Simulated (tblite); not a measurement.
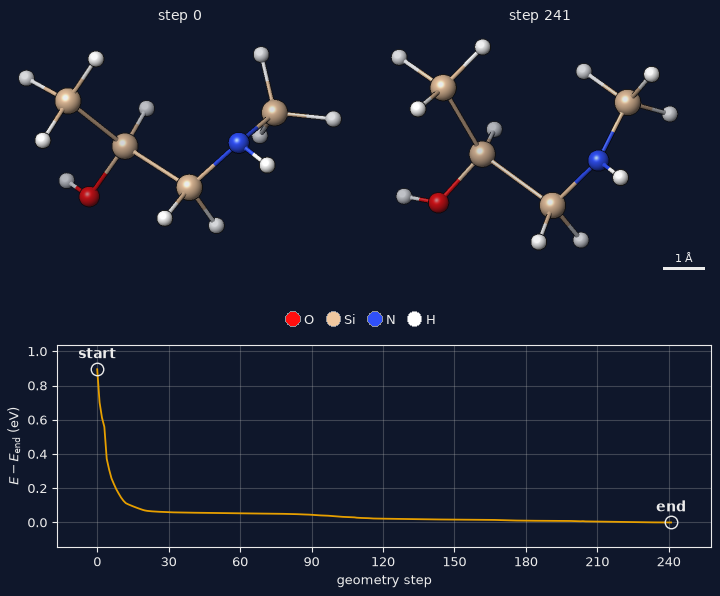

First and last geometry of a relaxation of Si4NH11O, with the history of the run. A ball-and-stick model, seen at a tilt.

Theory: tblite 0.8.0, GFN2-xTB geometry optimisation, gas phase. 

> Read the history and describe the run.

It converged. The atom that moves furthest after the best rigid fit is an H atom (2.00 Å). By element the largest moves are H 2.00 Å, Si 0.67 Å, N 0.61 Å, O 0.48 Å. Some distances before and after: Si–Si 2.226 → 2.321 Å, O–Si 1.725 → 1.644 Å, Si–Si 2.228 → 2.299 Å, N–Si 1.785 → 1.727 Å. Bond angles that change, for instance: Si–N–Si 108.8° → 130.4°, Si–O–H 109.8° → 122.9°, Si–Si–H 106.8° → 116.3°. Among other motions, groups turn about Si–Si by about 25°. Over 241 geometry steps the energy falls by 0.895 eV.

Cost: the GFN2-xTB geometry optimisation behind this (17 atoms in its input) took 3.5 s on one thread of Arm Neoverse N1, with a peak memory of 0.18 GiB. The host was shared with other jobs.
